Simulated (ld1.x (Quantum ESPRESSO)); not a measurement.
# Lithium: generating and testing a TM potential

Task: generate the file, and judge it by its errors in other configurations, its logarithmic derivatives, its ghosts and its cutoff.

The numbers are computed with ld1.x (Quantum ESPRESSO) 7.5 (PBEsol, scalar-relativistic, spin-unpolarised reference atom).

## 1. The atom and the settings

The settings as typed:

```
element                        : lithium (Li, Z = 3)
type                           : norm-conserving Troullier–Martins (Kleinman–Bylander form)
frozen core                    : none
valence charge                 : 3
reference configuration        : 1s2 2s1 2p0
partial waves                  : 1s (bound): rc 0.60 bohr; 3d channel at -0.15 Ry: rc 3.75 bohr; 2p (bound, empty): rc 4.20 bohr
occupied shells without a wave : 2s
local potential                : the p channel
core correction                : not asked for
```

An earlier all-electron run gives the scale for the radii.

All-electron outer shells of the reference configuration (PBEsol, scalar-relativistic, ld1.x):

| shell | level (eV) | outermost node (bohr) | outermost maximum (bohr) |
| --- | --- | --- | --- |
| 1s | -51.37 | – | 0.36 |
| 2s | -2.82 | 0.84 | 3.16 |
| 2p | -1.06 | – | 3.91 |

## 2. The generation run

Contents of Li.in:

```
 &input
   title='Li', zed=3., rel=1, dft='PBESOL', iswitch=3,
   config='[He] 2s1 2p0 3d-2',
   nld=3, rlderiv=4.55, eminld=-6.0, emaxld=5.0, deld=0.02
 /
 &inputp
   pseudotype=2, tm=.true., lloc=1,
   nlcc=.false.,
   file_pseudopw='Li.UPF', file_wfcaegen='ae.wfc', file_wfcncgen='nc.wfc', file_beta='beta', file_chi='chi'
 /
3
1S  1  0   2.00   0.00  0.60  0.60  0.0
3D  3  2  -2.00  -0.15  3.75  3.75  0.0
2P  2  1   0.00   0.00  4.20  4.20  0.0
 &test
   configts(1)='1s2 2s1 2p0'
 /
```

On the command line:

```
$ ld1.x < Li.in > Li.out
```

The output, Li.out (without the banner and most projector matrices):

```text
     Program LD1 v.7.5
     --------------------------- All-electron run ----------------------------

     Li
     scalar relativistic calculation

     atomic number is  3.00
     dft =PBESOL   lsd =0 sic =0 latt =0  beta=0.20 tr2=1.0E-14
     Exchange-correlation= PBESOL
                           (   1   4  10   8   0   0   0)
     mesh =1017 r(mesh) =  99.62247 a.u. xmin = -7.00 dx = 0.01250
     1 Ry =  13.60569312 eV, c = 137.03599908

     n l     nl                  e(Ry)          e(Ha)          e(eV)
     1 0     1S 1( 2.00)        -3.7758        -1.8879       -51.3727
     2 0     2S 1( 1.00)        -0.2074        -0.1037        -2.8219
     2 1     2P 1( 0.00)        -0.0776        -0.0388        -1.0556

     final scf error:  4.1E-15 reached in  25 iterations

     Etot =     -14.775692 Ry,      -7.387846 Ha,    -201.033535 eV

     Ekin =      14.658805 Ry,       7.329402 Ha,     199.443199 eV
     Encl =     -34.025572 Ry,     -17.012786 Ha,    -462.941493 eV
     Eh   =       8.019745 Ry,       4.009872 Ha,     109.114184 eV
     Exc  =      -3.428669 Ry,      -1.714335 Ha,     -46.649425 eV

     normalization and overlap integrals

     s(1S/1S) =  1.000000  <r> =   0.5839  <r2> =    0.4685  r(max) =   0.3638
     s(2S/2S) =  1.000000  <r> =   3.9452  <r2> =   18.5119  r(max) =   3.1626
     s(2P/2P) =  1.000000  <r> =   5.0742  <r2> =   31.8037  r(max) =   3.9114

     ------------------------ End of All-electron run ------------------------

     --------------------- Generating NC pseudopotential ---------------------

      Generating local pot.: lloc=1, matching radius rcloc =   4.2000

      Wfc   1S  rcut= 0.607  Using Troullier-Martins method

      Wfc   3D  rcut= 3.767  Using Troullier-Martins method

       Warning: n=1, l=0 expected 0 nodes, found 1
       Setting wfc to zero for this iteration
       (This warning will only be printed once per wavefunction)

     ------------------- End of pseudopotential generation -------------------

     [... the all-electron block is printed once more ...]


     Computing logarithmic derivative in   4.57294
     Computing logarithmic derivative in   4.57294
     Computing the partial wave expansion
     R is outside the sphere for l=    0 j= 0.00
       no projector for channel:   1
     R is outside the sphere for l=    2 j= 0.00

     ---------------------- Testing the pseudopotential ----------------------

     Li
     scalar relativistic calculation

     atomic number is  3.00   valence charge is  3.00
     dft =PBESOL   lsd =0 sic =0 latt =0  beta=0.20 tr2=1.0E-14
     mesh =1017 r(mesh) =  99.62247 xmin = -7.00 dx = 0.01250

     n l     nl             e AE (Ry)        e PS (Ry)    De AE-PS (Ry)
     1 0     1S   1( 2.00)       -3.77582       -3.77589        0.00007
     2 0     2S   1( 1.00)       -0.20741       -0.22224        0.01483  !
     2 1     2P   1( 0.00)       -0.07758       -0.07758        0.00000

     eps = 7.5E-15  iter = 12

     Etot =     -14.775692 Ry,      -7.387846 Ha,    -201.033535 eV
     Etotps =   -14.791269 Ry,      -7.395634 Ha,    -201.245463 eV

     Ekin =      13.649337 Ry,       6.824669 Ha,     185.708691 eV
     Encl =     -15.017846 Ry,      -7.508923 Ha,    -204.328204 eV
     Ehrt =       8.013329 Ry,       4.006665 Ha,     109.026899 eV
     Ecxc =      -3.399825 Ry,      -1.699912 Ha,     -46.256973 eV
     Epseu=     -18.036264 Ry,      -9.018132 Ha,    -245.395876 eV

     ---------------------- End of pseudopotential test ----------------------
```

It took 0.54 s on 1 thread of Neoverse-V2, shared host. (Generation and the later configuration tests together.)

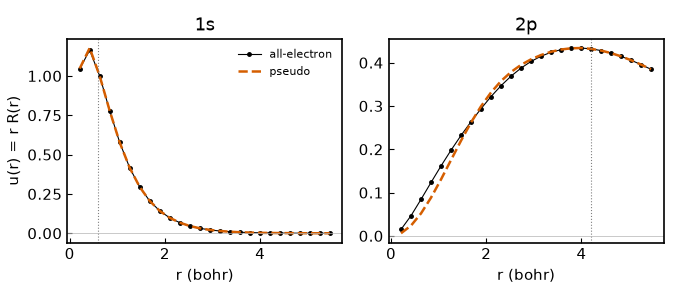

Bound waves of the atom and their pseudo partners (1s, 2p), with the matching radii dotted. The curves join 26 sampled radii.

## 3. Testing the new file in other configurations

Contents of Li.test.in:

```
 &input
   title='Li', zed=3., rel=1, dft='PBESOL', iswitch=2,
   config='[He] 2s1 2p0 3d-2'
 /
 &test
   file_pseudo='Li.UPF', nconf=5,
   configts(1)='1s2 2s1 2p0',
   configts(2)='1s2 2s0 2p0',
   configts(3)='1s2 2s0.5 2p0',
   configts(4)='1s2 2s0 2p1',
   configts(5)='1s1 2s1 2p0'
 /
```

On the command line:

```
$ ld1.x < Li.test.in > Li.test.out
```

Li.test.out, the pseudopotential blocks, each with the warnings that came before it:

```text
     Warning: n=1, l=0 expected 0 nodes, found 1
     ---------------------- Testing the pseudopotential ----------------------

     Li
     scalar relativistic calculation

     atomic number is  3.00   valence charge is  3.00
     dft =PBESOL   lsd =0 sic =0 latt =0  beta=0.20 tr2=1.0E-14
     mesh =1017 r(mesh) =  99.62247 xmin = -7.00 dx = 0.01250

     n l     nl             e AE (Ry)        e PS (Ry)    De AE-PS (Ry)
     1 0     1S   1( 2.00)       -3.77582       -3.77589        0.00007
     2 0     2S   1( 1.00)       -0.20741       -0.22224        0.01483  !
     2 1     2P   1( 0.00)       -0.07758       -0.07758        0.00000

     eps = 8.6E-15  iter = 12

     Etot =     -14.775692 Ry,      -7.387846 Ha,    -201.033535 eV
     Etotps =   -14.791269 Ry,      -7.395634 Ha,    -201.245463 eV

     Ekin =      13.649337 Ry,       6.824669 Ha,     185.708691 eV
     Encl =     -15.017846 Ry,      -7.508923 Ha,    -204.328204 eV
     Ehrt =       8.013329 Ry,       4.006665 Ha,     109.026899 eV
     Ecxc =      -3.399825 Ry,      -1.699912 Ha,     -46.256973 eV
     Epseu=     -18.036264 Ry,      -9.018132 Ha,    -245.395876 eV

     ---------------------- End of pseudopotential test ----------------------

     ---------------------- Testing the pseudopotential ----------------------

     Li
     [...]
     n l     nl             e AE (Ry)        e PS (Ry)    De AE-PS (Ry)
     1 0     1S   1( 2.00)       -4.39848       -4.41895        0.02047  !
     2 0     2S   1( 0.00)       -0.49155       -0.52071        0.02916  !
     2 1     2P   1( 0.00)       -0.34235       -0.34176       -0.00059

     eps = 5.6E-15  iter =  5

     Etot =     -14.394465 Ry,      -7.197232 Ha,    -195.846671 eV
     Etotps =   -14.388350 Ry,      -7.194175 Ha,    -195.763478 eV
     dEtot_ae =       0.381227 Ry
     dEtot_ps =       0.402919 Ry,   Delta E=      -0.021691 Ry

     [...]
     ---------------------- End of pseudopotential test ----------------------

     ---------------------- Testing the pseudopotential ----------------------

     Li
     [...]
     n l     nl             e AE (Ry)        e PS (Ry)    De AE-PS (Ry)
     1 0     1S   1( 2.00)       -4.06040       -4.07213        0.01173  !
     2 0     2S   1( 0.50)       -0.38573       -0.40766        0.02193  !
     2 1     2P   1( 0.00)       -0.24021       -0.24239        0.00217

     eps = 9.7E-15  iter = 18

     Etot =     -14.627730 Ry,      -7.313865 Ha,    -199.020408 eV
     Etotps =   -14.634067 Ry,      -7.317034 Ha,    -199.106626 eV
     dEtot_ae =       0.147962 Ry
     dEtot_ps =       0.157202 Ry,   Delta E=      -0.009240 Ry

     [...]
     ---------------------- End of pseudopotential test ----------------------

     ---------------------- Testing the pseudopotential ----------------------

     Li
     [...]
     n l     nl             e AE (Ry)        e PS (Ry)    De AE-PS (Ry)
     1 0     1S   1( 2.00)       -3.88982       -3.91558        0.02576  !
     2 0     2S   1( 0.00)       -0.24174       -0.26405        0.02230  !
     2 1     2P   1( 1.00)       -0.11304       -0.11926        0.00622  !

     eps = 7.5E-16  iter = 11

     Etot =     -14.646250 Ry,      -7.323125 Ha,    -199.272389 eV
     Etotps =   -14.646325 Ry,      -7.323163 Ha,    -199.273404 eV
     dEtot_ae =       0.129442 Ry
     dEtot_ps =       0.144944 Ry,   Delta E=      -0.015502 Ry

     [...]
     ---------------------- End of pseudopotential test ----------------------

     ---------------------- Testing the pseudopotential ----------------------

     Li
     [...]
     n l     nl             e AE (Ry)        e PS (Ry)    De AE-PS (Ry)
     1 0     1S   1( 1.00)       -6.26168       -6.30916        0.04748  !
     2 0     2S   1( 1.00)       -0.90327       -0.92730        0.02404  !
     2 1     2P   1( 0.00)       -0.73414       -0.69305       -0.04109  !

     eps = 2.3E-15  iter = 10

     Etot =      -9.794162 Ry,      -4.897081 Ha,    -133.256363 eV
     Etotps =    -9.784486 Ry,      -4.892243 Ha,    -133.124720 eV
     dEtot_ae =       4.981530 Ry
     dEtot_ps =       5.006782 Ry,   Delta E=      -0.025252 Ry

     [...]
     ---------------------- End of pseudopotential test ----------------------
```

Energies count from the reference configuration 1s2 2s1 2p0; the error is all-electron less pseudo.

| valence configuration | charge | ΔE all-electron (eV) | error AE − PS (meV) |
| --- | --- | --- | --- |
| 1s2 2s0 2p0 | +1 | 5.187 | -295 |
| 1s2 2s0.5 2p0 | +0.5 | 2.013 | -126 |
| 1s2 2s0 2p1 | 0 | 1.761 | -211 |
| 1s1 2s1 2p0 | +1 | 67.777 | -344 |

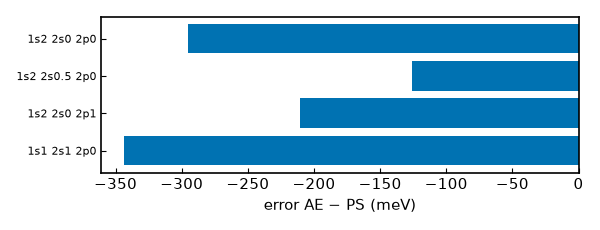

Error of the potential in each test configuration.

## 4. Scattering by logarithmic derivatives

Taken from the files of the generation run. The phase is arctan(r·u′/u) with u = r·R, unwrapped, with energies in Ry. A pole is an energy at which the radial function vanishes at the test radius. The pseudo phase is shifted by a multiple of π to meet the all-electron one at the reference energy. Levels narrower than the energy grid can be missing from the poles. The last column is the largest difference on the grid between −1 and +1 Ry.

| channel | radius (bohr) | reference (Ry) | poles AE | poles PS | window around the reference with phases within 0.05 rad (Ry) | largest difference near zero (rad) |
| --- | --- | --- | --- | --- | --- | --- |
| s | 4.57 | -3.78 | 0.08, 1.97, 4.96 | 0.04, 2.06 | below -0.4 | 0.205 |
| p | 4.57 | -0.08 | 0.25, 1.81, 4.40 | 0.26, 2.07, 4.92 | below 0.6 | 0.154 |
| d | 4.57 | -0.15 | 1.06, 3.25 | 1.02, 3.03 | below 1.4 | 0.018 |

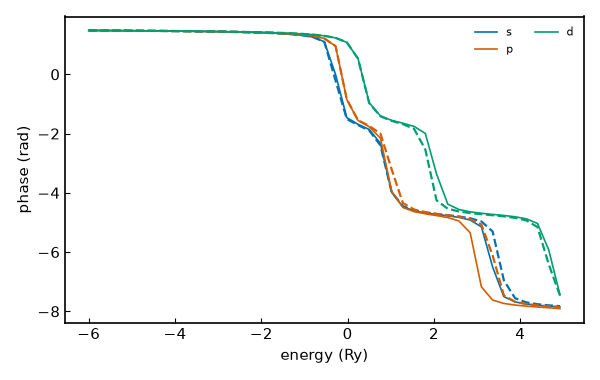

All-electron (solid) and pseudo (dashed) phases against energy.

## 5. Plane-wave convergence, by spherical Bessel functions

A separate test, outside the generator: the pseudo-atom's Hamiltonian at the reference potential is diagonalised in spherical Bessel functions j_l(qr) that vanish at 20 bohr, with q² up to the cutoff.

All-electron valence levels (Ry): 1s -3.7758, 2s -0.2074, 2p -0.0776. The lowest levels of each channel (Ry) by cutoff; the last column sums, over occupied levels, occupation times the distance from the level at 400 Ry. A positive value at high cutoff is not a bound level.

```csv
cutoff (Ry),s #1,s #2,d #1,p #1,f #1,Σ f·Δε (mRy)
8,-1.3211,-0.1148,0.0453,-0.0775,0.0988,5015.9
18,-2.0229,-0.1623,0.0453,-0.0775,0.0988,3565.0
35,-2.7595,-0.1940,0.0453,-0.0775,0.0988,2060.1
55,-3.2685,-0.2098,0.0453,-0.0775,0.0988,1026.3
90,-3.6149,-0.2186,0.0453,-0.0775,0.0988,324.6
140,-3.7502,-0.2217,0.0453,-0.0775,0.0988,51.1
180,-3.7706,-0.2221,0.0453,-0.0775,0.0988,9.7
230,-3.7741,-0.2222,0.0453,-0.0775,0.0988,2.7
400,-3.7754,-0.2222,0.0453,-0.0775,0.0988,0.0
```

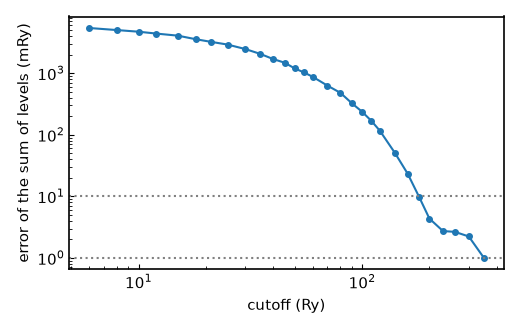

Occupation-weighted error of the valence levels against the cutoff; the dotted lines mark 10 and 1 mRy.

The sum stays within 10 mRy from 180 Ry and within 1 mRy only somewhere over 300 Ry. The sum leaves out empty levels, which can need more. Ghost test: no level below the all-electron spectrum of its channel (s, d, p, f tested).

## 6. Results

| quantity | value |
| --- | --- |
| cutoffs for 10 and 1 mRy, occupied levels | 180 Ry and over 300 Ry |
| bound ghosts | none found |
| largest miss of a reference level | 202 meV (2s) |
| largest test error (AE − PS) | -344 meV, for 1s1 2s1 2p0 |
| largest phase difference near zero energy, channels read | 0.205 rad |

**Reading.** Already in the reference configuration the 2s level is off by 202 meV; it has no partial wave or projector of its own. By total energies transferability is poor: the largest error is 344 meV on 67.8 eV, for 1s1 2s1 2p0. That test lies far up in energy; among those under 40 eV, nearer to bonding, the largest error is 295 meV. The potential is very hard: the looser tolerance needs 180 Ry. The tighter tolerance needs over 300 Ry, and converged work needs a cutoff nearer that. The slowest occupied level is 1s: taken alone it needs over 300 Ry to come within 1 mRy, against 140 Ry for 2s. The Bessel-basis test finds no level below the valence levels. Of the channels read, s scatters worst near zero energy, by up to 0.20 rad.
